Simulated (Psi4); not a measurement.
# A workflow on O2Ti (TiO2)

Wanted: a structure relaxation (PBEh-3c/def2-mSVP), then the harmonic vibrations, then the energy (MP2/def2-TZVPP) of O2Ti (TiO2). 

The calculation is run with Psi4 1.11.

## 1. Starting point

O2Ti: 3 atoms, total charge 0, spin state singlet. As SMILES, `[O]=[Ti]=[O]`. Geometry: a GFN2-xTB relaxation, a rough one for these elements and not checked as a minimum. The run starts from this shape.

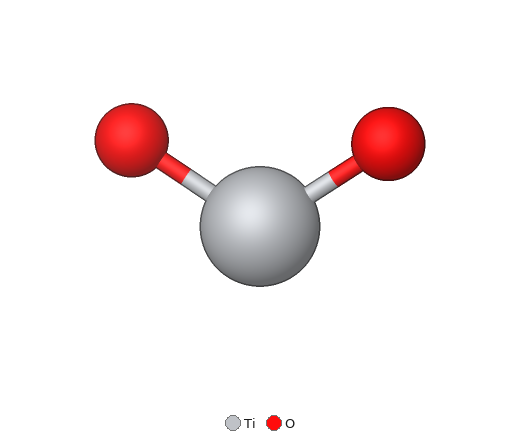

Viewed from a chosen angle; titanium light grey, oxygen red.

## 2. A geometry optimisation at PBEh-3c/def2-mSVP (density fitting) (run 1)

Contents of input.in:

```
memory 1600 mb

molecule molecule1 {
  0 1
  Ti     0.004550    -0.005680    -0.594650
  O      1.361390    -0.020020     0.307930
  O     -1.365930     0.025690     0.286720
  units angstrom
  symmetry c1
}

set {
  geom_maxiter 60
}

E = opt('pbeh-3c')
print_variables()
```

Run with:

```sh
$ psi4 input.in input.out -n 1
```

input.out:

```text
Psi4 1.11 release

gradient() will perform analytic gradient computation.

   => Loading Basis Set <=

    Name: DEF2-MSVP
    Role: ORBITAL
    Keyword: BASIS

   => PBEH3C: Empirical Dispersion <=

        s6 =       1.000000
        s8 =       0.000000
        a1 =       0.486000
        a2 =       4.500000

         ---------------------------------------------------------
                                   SCF
                              RKS Reference
                        1 Threads,   1525 MiB Core
         ---------------------------------------------------------

  ==> Geometry <==

    Molecular point group: c1
    Full point group: Cs

    Geometry (in Angstrom), charge = 0, multiplicity = 1:

[... 154 lines left out ...]
   @DF-RKS iter   9:  -998.99715077054054   -1.77743e-06   6.23355e-06 DIIS
[... 49 lines left out ...]
    Total Energy =                       -998.9971508857840945
[... 269 lines left out ...]
   @DF-RKS iter   4:  -998.99829226773033   -9.98636e-06   1.26238e-05 DIIS
[... 28 lines left out ...]
    Empirical Dispersion Energy =           0.0023769857180065
[... 196 lines left out ...]
   @DF-RKS iter   2:  -998.99826885792299    9.87396e-05   2.86707e-04 ADIIS/DIIS
[... 28 lines left out ...]
    DFT Exchange-Correlation Energy =     -34.3705389239353707
[... 196 lines left out ...]
   @DF-RKS iter   1:  -998.99839200808060    1.70032e-04   8.70235e-06 DIIS
[... 49 lines left out ...]
    DFT Exchange-Correlation Energy =     -34.3708788431718162
[... 152 lines left out ...]
  "SCF TOTAL ENERGY"                    =>    -998.998392367510
[... 5 lines left out ...]
  Array Variable Map:
  ----------------------------------------------------------------------------
  "-D GRADIENT"                         =>      -0.000007287527 ... -0.000000000000 3 by 3
  "CURRENT DIPOLE"                      =>      -0.020669334410 ... 0.000000000000 1 by 3
  "CURRENT GRADIENT"                    =>       0.000001059947 ... -0.000000000000 3 by 3
  "DFT TOTAL GRADIENT"                  =>       0.000001059947 ... -0.000000000000 3 by 3
  "DISPERSION CORRECTION GRADIENT"      =>      -0.000000012436 ... -0.000000000000 3 by 3
  "PBEH3C DISPERSION CORRECTION GRADIENT" =>      -0.000000012436 ... -0.000000000000 3 by 3
  "SCF DIPOLE"                          =>      -0.020669334410 ... 0.000000000000 1 by 3
  "SCF TOTAL ENERGIES"                  =>    -998.998562040559 ... -998.998392367510 1 by 10
  "SCF TOTAL GRADIENT"                  =>       0.000001059947 ... -0.000000000000 3 by 3

    Psi4 run time: 0:00:15.53

[set-up sections that repeat, and orbital energies of the middle runs, are left out above]
```

On the terminal:

```text
Optimizer: Optimization complete!
```

Run time: 17 s. Hardware: 1 thread of Intel Xeon Platinum 8259CL at 2.50GHz (Skylake/Cascade Lake), shared host; peak memory 0.37 GiB.

The path in brief:

```tsv
step	energy from the first frame kept (eV)	largest force (eV/Å)
0	0.0000	1.3260
1	-0.0311	0.5198
2	-0.0337	0.0490
3	-0.0338	0.0073
```

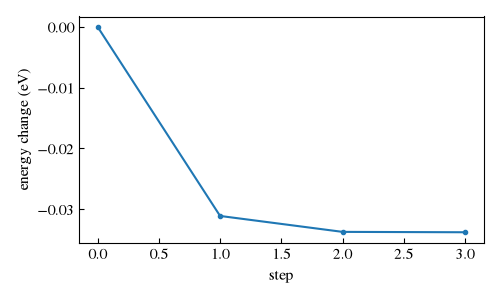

Energy along the run.

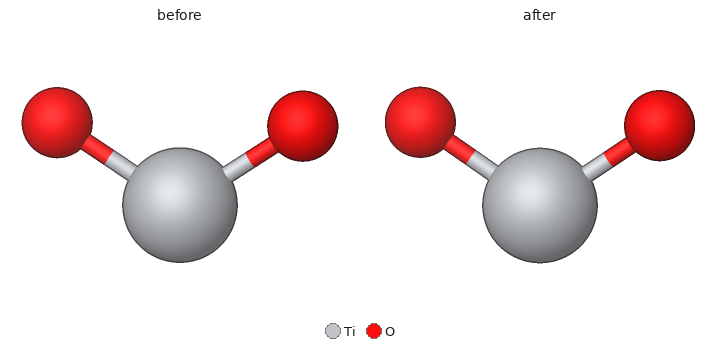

Before and after, at one scale.

After the run. Bond lengths: Ti1–O2 1.606 Å, Ti1–O3 1.606 Å. Angles: O2–Ti1–O3 111.7°.

## 3. Vibrational wavenumbers at PBEh-3c/def2-mSVP (density fitting) (run 2)

Contents of o2ti.xyz:

```xyz
3
O2Ti
Ti     0.004569    -0.005716    -0.598392
O      1.326256    -0.019378     0.313270
O     -1.330854     0.025155     0.292597
```

Contents of o2ti.py:

```python
import psi4

psi4.set_memory('1600 MB')
psi4.set_num_threads(1)
psi4.core.set_output_file('output.dat', False)

with open('o2ti.xyz') as f:
    atoms = ''.join(f.readlines()[2:])
molecule = psi4.geometry('0 1\n' + atoms + 'symmetry c1')

options = {'t': 298.15, 'rotational_symmetry_number': 2}
psi4.set_options(options)

result = psi4.frequency("PBEH-3C", molecule=molecule)
print(f'total energy {result:.8f} hartree = {result * 27.211386:.5f} eV')
for k in ('ZPVE', 'ENTHALPY', 'GIBBS FREE ENERGY'):
    print(f'{k}: {psi4.variable(k):.8f} Eh')
for k, v in sorted(psi4.core.scalar_variables().items()):
    print(f'{k:45s} {v:18.10f}')
```

Run with:

```sh
$ python o2ti.py
```

output.dat:

```text
Psi4 1.11 release

gradient() will perform analytic gradient computation.

   => Loading Basis Set <=

    Name: DEF2-MSVP
    Role: ORBITAL
    Keyword: BASIS

   => PBEH3C: Empirical Dispersion <=

        s6 =       1.000000
        s8 =       0.000000
        a1 =       0.486000
        a2 =       4.500000

         ---------------------------------------------------------
                                   SCF
                              RKS Reference
                        1 Threads,   1525 MiB Core
         ---------------------------------------------------------

  ==> Geometry <==

    Molecular point group: c1
    Full point group: Cs

    Geometry (in Bohr), charge = 0, multiplicity = 1:

[... 388 lines left out ...]
   @DF-RKS iter   1:  -998.25516452960881   -3.22535e-01   2.14918e-02 DIIS/ADIIS
[... 210 lines left out ...]
    Final Occupation by Irrep:
[... 341 lines left out ...]
   @DF-RKS iter   1:  -998.26474023460946   -3.15372e-01   2.13661e-02 DIIS/ADIIS
[... 210 lines left out ...]
    Final Occupation by Irrep:
[... 325 lines left out ...]
   @DF-RKS iter   1:  -998.27908292940936   -3.03900e-01   2.11559e-02 DIIS/ADIIS
[... 210 lines left out ...]
    Final Occupation by Irrep:
[... 341 lines left out ...]
   @DF-RKS iter   1:  -998.27955282774826   -3.03402e-01   2.11528e-02 DIIS/ADIIS
[... 210 lines left out ...]
    Final Occupation by Irrep:
[... 318 lines left out ...]
    Translational S                         39.051 [cal/(mol K)]      163.387 [J/(mol K)]       0.06223097 [mEh/K] (mol. weight = 79.9378 [u], P = 101325.00 [Pa])
[... 49 lines left out ...]
  Gibbs free energy, G = H - T * S
    Electronic contrib to G beyond E_e       0.000 [kcal/mol]        0.000 [kJ/mol]       0.00000000 [Eh]
    Translational contrib to G             -10.162 [kcal/mol]      -42.517 [kJ/mol]      -0.01619370 [Eh]
    Rotational contrib to G                 -5.434 [kcal/mol]      -22.737 [kJ/mol]      -0.00865993 [Eh]
    Vibrational contrib to G                 3.613 [kcal/mol]       15.118 [kJ/mol]       0.00575816 [Eh]
  Correction G                             -11.983 [kcal/mol]      -50.135 [kJ/mol]      -0.01909548 [Eh]
  Total G, Gibbs energy at  298.15 [K]                                                 -999.01748784 [Eh]
  *** Absolute Gibbs energy, not a free energy of formation ***

[set-up sections that repeat, and orbital energies of the middle runs, are left out above]
```

Standard output:

```text
Warning: used thermodynamics relations inappropriate for low-frequency modes: ['373.1872']
total energy -998.99839237 hartree = -27184.13087 eV
ZPVE: 0.00593731 Eh
ENTHALPY: -998.98829500 Eh
GIBBS FREE ENERGY: -999.01748784 Eh
CURRENT ENERGY                                   -998.9983923671
CURRENT REFERENCE ENERGY                         -998.9983923671
DD SOLVATION ENERGY                                 0.0000000000
DFT FUNCTIONAL TOTAL ENERGY                      -999.0007882245
DFT TOTAL ENERGY                                 -998.9983923671
DFT VV10 ENERGY                                     0.0000000000
DFT XC ENERGY                                     -34.3708786466
DISPERSION CORRECTION ENERGY                       -0.0005771472
ENTHALPY                                         -998.9882950000
ENTHALPY CORRECTION                                 0.0100973671
FINDIF NUMBER                                      13.0000000000
GIBBS FREE ENERGY                                -999.0174878428
GIBBS FREE ENERGY CORRECTION                       -0.0190954757
GRID ELECTRONS ALPHA                               19.0000450274
GRID ELECTRONS BETA                                19.0000450274
GRID ELECTRONS TOTAL                               38.0000900548
NUCLEAR REPULSION ENERGY                          128.7517801130
ONE-ELECTRON ENERGY                             -1629.0562216547
PBEH3C DISPERSION CORRECTION ENERGY                -0.0005771472
PCM POLARIZATION ENERGY                             0.0000000000
PE ENERGY                                           0.0000000000
SCF ITERATION ENERGY                             -998.9983923671
SCF ITERATIONS                                     14.0000000000
SCF TOTAL ENERGY                                 -998.9983923671
THERMAL ENERGY                                   -998.9892391846
THERMAL ENERGY CORRECTION                           0.0091531825
TWO-ELECTRON ENERGY                               535.6745319638
ZERO K ENTHALPY                                  -998.9924550611
ZPVE                                                0.0059373060
```

Wall time 54 s (1 thread of Intel Xeon Platinum 8259CL at 2.50GHz (Skylake/Cascade Lake), shared host); peak memory 0.41 GiB.

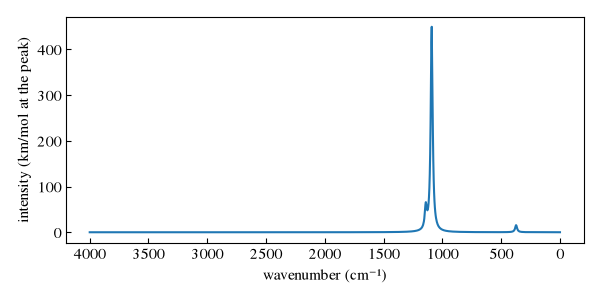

Harmonic infrared spectrum, unscaled, lines broadened by 10 cm⁻¹.

## 4. The energy at MP2/def2-TZVPP (density fitting, density fitting for correlation) (run 3)

Contents of o2ti.inp:

```
memory 1600 MB

molecule m {
  Ti
  O 1 1.605668
  O 1 1.605668 2 111.69718
}

set basis def2-TZVPP
set num_frozen_docc 7

E, wfn = energy('mp2', return_wfn=True)
```

Run with:

```sh
$ psi4 o2ti.inp o2ti.out -n 1
```

o2ti.out:

```text
Psi4 1.11 release

    SCF Algorithm Type (re)set to DF.

   => Loading Basis Set <=

    Name: DEF2-TZVPP
    Role: ORBITAL
    Keyword: BASIS

         ---------------------------------------------------------
                                   SCF
                              RHF Reference
                        1 Threads,   1525 MiB Core
         ---------------------------------------------------------

  ==> Geometry <==

    Molecular point group: c2v
    Full point group: C2v

    Geometry (in Angstrom), charge = 0, multiplicity = 1:

       Center              X                  Y                   Z               Mass
    ------------   -----------------  -----------------  -----------------  -----------------
         TI           0.000000000000     0.000000000000    -0.360723088571    47.947941980000
         O            0.000000000000    -1.328781720325     0.540669648229    15.994914619570
         O            0.000000000000     1.328781720325     0.540669648229    15.994914619570

  Running in c2v symmetry.

[... 89 lines left out ...]
   @DF-RHF iter   2:  -994.73540320121788    2.79357e+00   5.14386e-02 ADIIS/DIIS
[... 3 lines left out ...]
   @DF-RHF iter   6:  -998.17274663511398   -1.92105e-04   7.59690e-05 DIIS
[... 3 lines left out ...]
   @DF-RHF iter  10:  -998.17282207415394   -4.34171e-07   2.23292e-06 DIIS
[... 3 lines left out ...]
   @DF-RHF iter  14:  -998.17282216603905   -2.09184e-10   3.25937e-08 DIIS
[... 27 lines left out ...]
    Final Occupation by Irrep:
[... 11 lines left out ...]
    Two-Electron Energy =                 500.0745602654608319
[... 17 lines left out ...]
 Dipole Z            :         -4.4492661            1.3507884           -3.0984777
[... 40 lines left out ...]
	-----------------------------------------------------------
	 ==================> DF-MP2 Energies <====================
	-----------------------------------------------------------
	 Reference Energy          =    -998.1728221660559939 [Eh]
	 Singles Energy            =      -0.0000000000000000 [Eh]
	 Same-Spin Energy          =      -0.2860517453143564 [Eh]
	 Opposite-Spin Energy      =      -0.6761070101173960 [Eh]
	 Correlation Energy        =      -0.9621587554317524 [Eh]
	 Total Energy              =    -999.1349809214877951 [Eh]
	-----------------------------------------------------------
	 ================> DF-SCS-MP2 Energies <==================
	-----------------------------------------------------------
	 SCS Same-Spin Scale       =       0.3333333333333333 [-]
	 SCS Opposite-Spin Scale   =       1.2000000000000000 [-]
	 SCS Same-Spin Energy      =      -0.0953505817714521 [Eh]
	 SCS Opposite-Spin Energy  =      -0.8113284121408753 [Eh]
	 SCS Correlation Energy    =      -0.9066789939123274 [Eh]
	 SCS Total Energy          =    -999.0795011599683448 [Eh]
	-----------------------------------------------------------

	total time  =          0 seconds =       0.00 minutes

    Psi4 run time: 0:00:02.83
```

It took 4.2 s on 1 thread of Intel Xeon Platinum 8259CL at 2.50GHz (Skylake/Cascade Lake), shared host; peak memory 0.29 GiB.

## 5. Results

| quantity | value |
| --- | --- |
| run 1, PBEh-3c/def2-mSVP: total energy at the end | -998.99839 Eh |
| run 1, PBEh-3c/def2-mSVP: dipole moment | 6.75 D |
| run 1, PBEh-3c/def2-mSVP: HOMO energy | -7.98 eV |
| run 1, PBEh-3c/def2-mSVP: LUMO energy | -1.98 eV |
| run 1, PBEh-3c/def2-mSVP: HOMO–LUMO gap | 6.00 eV |
| run 2, PBEh-3c/def2-mSVP: lowest harmonic wavenumber | 373 cm⁻¹ |
| run 2, PBEh-3c/def2-mSVP: highest harmonic wavenumber | 1142 cm⁻¹ |
| run 2, PBEh-3c/def2-mSVP: zero-point energy | 15.6 kJ/mol |
| run 2, PBEh-3c/def2-mSVP: ideal-gas entropy at 298.15 K (symmetry number 2 as used) | 61.4 cal/(mol K) |
| run 3, MP2/def2-TZVPP: total energy | -999.13498 Eh |
| run 3, MP2/def2-TZVPP: HOMO energy (Hartree–Fock orbitals) | -11.15 eV |
| run 3, MP2/def2-TZVPP: LUMO energy (Hartree–Fock orbitals) | -1.06 eV |
| run 3, MP2/def2-TZVPP: HOMO–LUMO gap (Hartree–Fock orbitals) | 10.09 eV |
| run 3, MP2/def2-TZVPP: correlation energy (7 core orbitals frozen) | -962.2 mEh |

**Reading.** The optimisation (run 1, PBEh-3c/def2-mSVP) took 4 steps and changed the energy by -0.034 eV. All 3 modes are real, so the shape is a minimum at this level.
